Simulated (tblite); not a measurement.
## C7H17BSi: geometry relaxation (part 1 of 3)

- system: C7H17BSi, SMILES CB(C)[Si]1(C(C)C)CC1
- method: GFN2-xTB geometry optimisation, gas phase (tblite 0.8.0)

It belongs to a series of runs on one base structure; here: H on Si replaced by iPr.

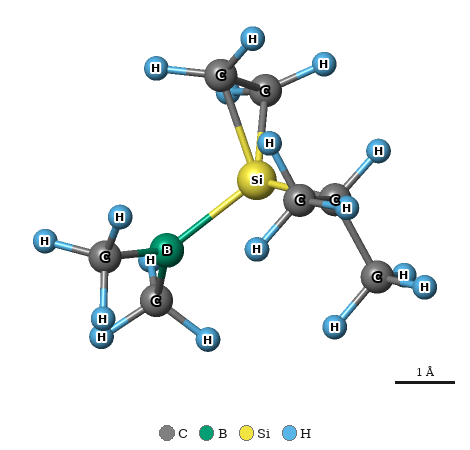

*The structure as given in the input (ball-and-stick view, seen at a tilt).*

Bond lengths as drawn: B–C 1.57 to 1.59 Å, B–Si 1.95 Å, C–C 1.49 to 1.53 Å, C–H 1.10 to 1.12 Å and C–Si 1.88 to 1.89 Å.

### Input file
```
{"job": {"kind": "relax", "xc": "GFN2-xTB", "basis": "xTB"}, "charge": 0, "multiplicity": 1}
C     -1.864400     0.376400     1.650700
B     -1.592300     0.059800     0.111800
C     -2.737900    -0.499700    -0.809700
Si     0.180000     0.352000    -0.637900
C      1.649800    -0.675800    -0.038900
C      1.857500    -0.502000     1.456200
C      1.441700    -2.143500    -0.405500
C      0.610100     2.189800    -0.522600
C      0.466300     1.694700    -1.915300
H     -0.966000     0.782700     2.143000
H     -2.187400    -0.550600     2.171700
H     -2.688200     1.129200     1.724900
H     -2.916200     0.211200    -1.643100
H     -2.451100    -1.488200    -1.219600
H     -3.692000    -0.591900    -0.233100
H      2.551000    -0.303300    -0.566600
H      2.015500     0.574000     1.709800
H      0.985700    -0.888700     2.026400
H      2.765800    -1.057300     1.787400
H      1.323500    -2.260100    -1.493800
H      0.534800    -2.543300     0.110400
H      2.323000    -2.741000    -0.087700
H      1.657000     2.416600    -0.220900
H     -0.234700     2.831900    -0.191800
H     -0.461100     2.042700    -2.426400
H      1.408600     1.607400    -2.466200
```

The first line tells a small driver script what to run in tblite; the rest is the geometry in Å.

Command:
```bash
OMP_NUM_THREADS=1 python <driver script> task.json out
```

### Log
```
step      E/eV     max force
  0    -721.34828    1.599
  1    -721.55053    0.820
  2    -721.66025    0.687
  3    -721.72029    0.490
  4    -721.75084    0.329
  5    -721.76727    0.286
  6    -721.78109    0.288
  7    -721.79133    0.250
  8    -721.79871    0.213
  9    -721.80542    0.161
 10    -721.81291    0.192
 11    -721.81967    0.196
 12    -721.82401    0.149
 13    -721.82669    0.135
 14    -721.82916    0.121
 15    -721.83228    0.149
 16    -721.83602    0.167
 17    -721.83944    0.159
 18    -721.84197    0.117
 19    -721.84404    0.115
 20    -721.84631    0.129
 21    -721.84910    0.176
 22    -721.85239    0.214
 23    -721.85593    0.168
 24    -721.85941    0.153
 25    -721.86250    0.126
 26    -721.86496    0.104
 27    -721.86693    0.091
 28    -721.86874    0.094
 29    -721.87074    0.098
 30    -721.87329    0.154
 31    -721.87648    0.178
 32    -721.87990    0.130
 33    -721.88302    0.132
 34    -721.88547    0.098
 35    -721.88740    0.110
 36    -721.88905    0.115
 37    -721.89042    0.101
 38    -721.89161    0.083
 39    -721.89284    0.088
 40    -721.89429    0.085
 41    -721.89599    0.090
 42    -721.89770    0.097
 43    -721.89901    0.074
 44    -721.89990    0.059
 45    -721.90066    0.060
 46    -721.90145    0.066
 47    -721.90225    0.071
 48    -721.90291    0.071
 49    -721.90334    0.042
 50    -721.90367    0.046
 51    -721.90400    0.062
 52    -721.90434    0.053
 53    -721.90465    0.037
 54    -721.90498    0.043
 55    -721.90535    0.053
 56    -721.90577    0.069
 57    -721.90617    0.042
 58    -721.90649    0.037
 59    -721.90676    0.037
 60    -721.90703    0.057
 61    -721.90730    0.053
 62    -721.90760    0.042
 63    -721.90793    0.052
 64    -721.90832    0.056
 65    -721.90874    0.068
 66    -721.90915    0.057
 67    -721.90956    0.062
 68    -721.91000    0.076
 69    -721.91048    0.060
 70    -721.91093    0.062
 71    -721.91133    0.046
 72    -721.91170    0.070
 73    -721.91203    0.065
 74    -721.91230    0.035
 75    -721.91250    0.026
 76    -721.91268    0.044
 77    -721.91292    0.062
 78    -721.91322    0.061
 79    -721.91355    0.039
 80    -721.91381    0.031
 81    -721.91401    0.034
 82    -721.91419    0.036
 83    -721.91440    0.026
 84    -721.91465    0.035
 85    -721.91493    0.036
 86    -721.91521    0.042
 87    -721.91548    0.037
 88    -721.91577    0.032
 89    -721.91613    0.045
 90    -721.91659    0.062
 91    -721.91706    0.051
 92    -721.91745    0.052
 93    -721.91784    0.044
 94    -721.91836    0.059
 95    -721.91949    0.095
 96    -721.92044    0.085
 97    -721.92150    0.053
 98    -721.92235    0.070
 99    -721.92331    0.086
100    -721.92405    0.096
101    -721.92505    0.096
102    -721.92580    0.056
103    -721.92662    0.055
104    -721.92705    0.059
105    -721.92772    0.063
106    -721.92821    0.045
107    -721.92865    0.046
108    -721.92927    0.069
109    -721.93027    0.101
110    -721.93151    0.090
111    -721.93231    0.069
112    -721.93302    0.061
113    -721.93346    0.057
114    -721.93483    0.057
115    -721.93599    0.082
116    -721.93743    0.094
117    -721.93879    0.077
118    -721.94031    0.123
119    -721.94185    0.157
120    -721.94367    0.105
121    -721.94631    0.130
122    -721.94890    0.142
123    -721.95099    0.148
124    -721.95372    0.115
125    -721.95660    0.194
126    -721.96163    0.182
127    -721.96700    0.218
128    -721.97122    0.164
129    -721.97225    0.264
130    -721.97767    0.128
131    -721.98073    0.113
132    -721.98825    0.122
133    -721.99237    0.141
134    -721.99580    0.118
135    -721.99919    0.160
136    -722.00230    0.143
137    -722.00496    0.095
138    -722.00737    0.109
139    -722.00847    0.094
140    -722.00986    0.070
141    -722.01062    0.121
142    -722.01171    0.058
143    -722.01273    0.058
144    -722.01408    0.067
145    -722.01534    0.085
146    -722.01688    0.081
147    -722.01864    0.095
148    -722.02057    0.102
149    -722.02248    0.088
150    -722.02445    0.081
151    -722.02660    0.096
152    -722.02905    0.109
153    -722.03148    0.182
154    -722.03494    0.107
155    -722.03900    0.092
156    -722.04058    0.072
157    -722.04249    0.078
158    -722.04389    0.067
159    -722.04508    0.062
160    -722.04584    0.050
161    -722.04639    0.058
162    -722.04678    0.088
163    -722.04727    0.043
164    -722.04757    0.027
165    -722.04774    0.024
166    -722.04788    0.027
167    -722.04802    0.026
168    -722.04814    0.026
169    -722.04825    0.024
170    -722.04840    0.026
171    -722.04859    0.027
172    -722.04877    0.026
173    -722.04892    0.025
174    -722.04904    0.025
175    -722.04920    0.022
176    -722.04939    0.030
177    -722.04961    0.031
178    -722.04981    0.030
179    -722.05000    0.027
180    -722.05019    0.030
181    -722.05041    0.029
182    -722.05065    0.034
183    -722.05090    0.044
184    -722.05116    0.040
185    -722.05144    0.035
186    -722.05169    0.033
187    -722.05189    0.035
188    -722.05203    0.025
189    -722.05215    0.017
190    -722.05224    0.019
191    -722.05233    0.018
192    -722.05241    0.016
193    -722.05248    0.015
194    -722.05253    0.013
195    -722.05256    0.011
196    -722.05258    0.007
```

### Trajectory as extended XYZ (Å, eV, eV/Å), 19 of the 197 frames kept, from step=0 to step=196
```
26
Properties=species:S:1:pos:R:3:forces:R:3 step=0 energy=-721.34828
C    -1.8644    0.3764    1.6507   -0.1470   0.0660  -0.2780
B    -1.5923    0.0598    0.1118    0.1120  -0.1930   0.1320
C    -2.7379   -0.4997   -0.8097   -0.7230   0.1630   0.4710
Si    0.1800    0.3520   -0.6379   -0.6350  -0.2050   0.6650
C     1.6498   -0.6758   -0.0389    0.4380  -0.0780  -0.4530
C     1.8575   -0.5020    1.4562    0.3710   0.1170   0.6910
C     1.4417   -2.1435   -0.4055    0.0970  -0.4480   0.2750
C     0.6101    2.1898   -0.5226    0.1640   0.6870   1.3730
C     0.4663    1.6947   -1.9153   -0.3600  -0.3190  -1.5250
H    -0.9660    0.7827    2.1430   -0.5880  -0.1880   0.0030
H    -2.1874   -0.5506    2.1717    0.1030   0.7310  -0.1760
H    -2.6882    1.1292    1.7249    0.6080  -0.6880   0.1550
H    -2.9162    0.2112   -1.6431    0.0860  -0.6680   0.3360
H    -2.4511   -1.4882   -1.2196   -0.3510   0.6640   0.0620
H    -3.6920   -0.5919   -0.2331    0.5680  -0.1460  -0.7270
H     2.5510   -0.3033   -0.5666   -0.2100  -0.2700   0.2700
H     2.0155    0.5740    1.7098   -0.2080  -0.8630  -0.1520
H     0.9857   -0.8887    2.0264    0.6010   0.2920  -0.3590
H     2.7658   -1.0573    1.7874   -0.6320   0.3160  -0.1480
H     1.3235   -2.2601   -1.4938   -0.0170  -0.0090   0.4770
H     0.5348   -2.5433    0.1104    0.7190   0.2490  -0.4500
H     2.3230   -2.7410   -0.0877   -0.5830   0.2210  -0.1690
H     1.6570    2.4166   -0.2209   -1.2140   0.4200  -0.1170
H    -0.2347    2.8319   -0.1918    1.2840  -0.0740  -0.0960
H    -0.4611    2.0427   -2.4264    1.2870  -0.2100  -0.0180
H     1.4086    1.6074   -2.4662   -0.7720   0.4350  -0.2450
26
Properties=species:S:1:pos:R:3:forces:R:3 step=11 energy=-721.81967
C    -1.8825    0.3587    1.6569    0.0000  -0.0560  -0.1030
B    -1.6195    0.0166    0.1379    0.1110   0.0500  -0.0670
C    -2.7900   -0.5076   -0.7808    0.1050   0.0350   0.0620
Si    0.1718    0.3889   -0.5697    0.0040  -0.0480   0.1050
C     1.6793   -0.6941   -0.0438   -0.1290   0.1360  -0.0570
C     1.8883   -0.5245    1.4615   -0.0160  -0.0270  -0.1330
C     1.4652   -2.1634   -0.3980    0.0020   0.1350   0.0070
C     0.6195    2.2319   -0.5091   -0.0040  -0.0280  -0.0750
C     0.4748    1.6731   -1.9345    0.0010  -0.0960   0.0580
H    -1.0176    0.7696    2.1745   -0.0720  -0.0410   0.0150
H    -2.2151   -0.5232    2.2038   -0.0510   0.0100   0.0440
H    -2.6893    1.0865    1.7412   -0.0420  -0.0330   0.0330
H    -2.9297    0.1709   -1.6230    0.0040  -0.0110  -0.0030
H    -2.5187   -1.4649   -1.2274   -0.0370   0.0010  -0.0080
H    -3.7544   -0.6275   -0.2933   -0.0030  -0.0110   0.0440
H     2.5792   -0.3399   -0.5585   -0.0520  -0.0400   0.0390
H     2.0200    0.5266    1.7022    0.0390   0.0050   0.0500
H     1.0221   -0.8950    2.0043    0.0040  -0.0300   0.0400
H     2.7645   -1.0711    1.8015    0.0570  -0.0530   0.0180
H     1.3356   -2.2813   -1.4711   -0.0050  -0.0280  -0.0150
H     0.5760   -2.5441    0.1005   -0.0260  -0.0390   0.0060
H     2.3140   -2.7696   -0.0870    0.0350  -0.0140   0.0210
H     1.6106    2.5512   -0.2258    0.0680   0.0430  -0.0730
H    -0.1219    2.9550   -0.2041   -0.0310   0.0750  -0.0790
H    -0.3701    2.0356   -2.5019   -0.0250   0.0560   0.0270
H     1.3666    1.6641   -2.5428    0.0610   0.0110   0.0450
26
Properties=species:S:1:pos:R:3:forces:R:3 step=22 energy=-721.85239
C    -1.9287    0.3207    1.6704   -0.0050  -0.0140  -0.0150
B    -1.6162    0.0154    0.1568    0.0840   0.0880  -0.0750
C    -2.7771   -0.5088   -0.7673   -0.0280   0.0020   0.0160
Si    0.1680    0.4419   -0.5210    0.0740   0.0420  -0.0560
C     1.6586   -0.6747   -0.0372    0.0060   0.0040   0.0110
C     1.9110   -0.5532    1.4636    0.0070   0.0290   0.0440
C     1.4540   -2.1446   -0.3950   -0.0250   0.0020  -0.0230
C     0.6423    2.2847   -0.5449    0.0190   0.0730  -0.0250
C     0.4913    1.6686   -1.9376   -0.0480  -0.1790  -0.1080
H    -1.0857    0.7307    2.2217   -0.0520  -0.0260   0.0620
H    -2.2834   -0.5629    2.2012   -0.0210  -0.0020   0.0080
H    -2.7434    1.0441    1.7301   -0.0040  -0.0200   0.0360
H    -2.9319    0.1668   -1.6094    0.0170   0.0150   0.0260
H    -2.5327   -1.4688   -1.2229    0.0270  -0.0010   0.0370
H    -3.7289   -0.6186   -0.2523   -0.0540  -0.0430  -0.0370
H     2.5539   -0.3284   -0.5624   -0.0180   0.0280   0.0190
H     2.0668    0.4856    1.7426    0.0470   0.0170   0.0120
H     1.0561   -0.9266    2.0251    0.0200  -0.0350  -0.0050
H     2.7896   -1.1265    1.7610   -0.0210   0.0040  -0.0060
H     1.3316   -2.2791   -1.4670    0.0070   0.0340  -0.0320
H     0.5696   -2.5496    0.0969    0.0150   0.0400   0.0240
H     2.3166   -2.7316   -0.0742   -0.0570   0.0010  -0.0280
H     1.6389    2.6267   -0.3086    0.0540  -0.0340   0.0690
H    -0.0878    3.0436   -0.3045   -0.0480   0.0140   0.0600
H    -0.3452    2.0344   -2.5174    0.0150  -0.0030  -0.0180
H     1.3917    1.6329   -2.5343   -0.0120  -0.0380   0.0010
26
Properties=species:S:1:pos:R:3:forces:R:3 step=33 energy=-721.88302
C    -1.9950    0.2783    1.7123   -0.0460  -0.0350  -0.0090
B    -1.6203    0.0752    0.1958   -0.0270  -0.0680   0.0130
C    -2.7559   -0.4866   -0.7440   -0.0020  -0.0310  -0.0040
Si    0.1645    0.5048   -0.4711    0.0710  -0.0310  -0.0230
C     1.6566   -0.6213   -0.0106    0.0610  -0.0990   0.0630
C     1.9560   -0.5721    1.4872    0.0030   0.0070   0.0410
C     1.4182   -2.0766   -0.4117   -0.0050  -0.0380  -0.0130
C     0.6781    2.3228   -0.6200    0.0210   0.0660  -0.0730
C     0.5096    1.6185   -1.9747   -0.0140  -0.0330   0.0210
H    -1.2012    0.6411    2.3633   -0.0560  -0.0110  -0.0630
H    -2.3879   -0.6450    2.1399    0.0190  -0.0100   0.0420
H    -2.8269    0.9836    1.7654    0.0520   0.0340   0.0770
H    -2.9223    0.1714   -1.5981    0.0020  -0.0420   0.0280
H    -2.4623   -1.4469   -1.1705    0.0590   0.0320  -0.0420
H    -3.7127   -0.6480   -0.2482    0.0080   0.0750  -0.0240
H     2.5505   -0.2702   -0.5349   -0.0450   0.0230  -0.0330
H     2.1604    0.4433    1.8184   -0.0350   0.0170  -0.0350
H     1.1131   -0.9587    2.0584    0.0050   0.0240  -0.0050
H     2.8281   -1.1841    1.7246   -0.0380   0.0130  -0.0180
H     1.2835   -2.1835   -1.4859   -0.0230   0.0700  -0.0010
H     0.5313   -2.4714    0.0845    0.0060   0.0230  -0.0140
H     2.2659   -2.6985   -0.1179   -0.0270   0.0340  -0.0150
H     1.6815    2.6473   -0.3874    0.0200   0.0090   0.0160
H    -0.0429    3.1007   -0.4141    0.0090   0.0330   0.0030
H    -0.3039    1.9856   -2.5870    0.0080  -0.0440   0.0320
H     1.4131    1.5129   -2.5604   -0.0280  -0.0180   0.0380
26
Properties=species:S:1:pos:R:3:forces:R:3 step=44 energy=-721.89990
C    -2.0381    0.2377    1.7497    0.0220  -0.0170  -0.0120
B    -1.6303    0.0874    0.2328    0.0160  -0.0100   0.0050
C    -2.7237   -0.4775   -0.7522    0.0050   0.0030   0.0260
Si    0.1627    0.5421   -0.4081    0.0100  -0.0180   0.0120
C     1.6556   -0.5957    0.0176   -0.0150   0.0030   0.0060
C     1.9741   -0.5697    1.5086   -0.0030   0.0020   0.0030
C     1.3833   -2.0277   -0.4327   -0.0070  -0.0030  -0.0070
C     0.7060    2.3428   -0.6646   -0.0100  -0.0150  -0.0340
C     0.5155    1.5574   -1.9725    0.0040   0.0520   0.0250
H    -1.2411    0.5655    2.4130   -0.0200  -0.0140   0.0160
H    -2.4463   -0.6941    2.1446    0.0340  -0.0070   0.0020
H    -2.8547    0.9568    1.8406    0.0400   0.0130  -0.0220
H    -2.8809    0.1768   -1.6095    0.0340  -0.0030   0.0170
H    -2.3907   -1.4274   -1.1739    0.0010   0.0210  -0.0080
H    -3.6897   -0.6511   -0.2823   -0.0430  -0.0090  -0.0400
H     2.5361   -0.2361   -0.5237   -0.0060   0.0080   0.0270
H     2.1899    0.4444    1.8342   -0.0010   0.0140   0.0340
H     1.1339   -0.9489    2.0867   -0.0250   0.0140   0.0110
H     2.8393   -1.1931    1.7324    0.0200  -0.0040  -0.0080
H     1.2281   -2.0637   -1.5079   -0.0380  -0.0330  -0.0180
H     0.4965   -2.4212    0.0615   -0.0320  -0.0130  -0.0120
H     2.2172   -2.6845   -0.1871    0.0400   0.0200   0.0050
H     1.7177    2.6551   -0.4463   -0.0190  -0.0020  -0.0230
H     0.0025    3.1460   -0.4950    0.0160   0.0020  -0.0190
H    -0.2989    1.8941   -2.5985   -0.0020   0.0150   0.0020
H     1.4146    1.4074   -2.5541   -0.0240  -0.0210   0.0090
```

Cost: the GFN2-xTB geometry optimisation behind this (26 atoms in its input) needed 3.7 s of wall time on one thread of Arm Neoverse N1, with a peak memory of 0.18 GiB. The host was shared with other jobs, which can slow a run.
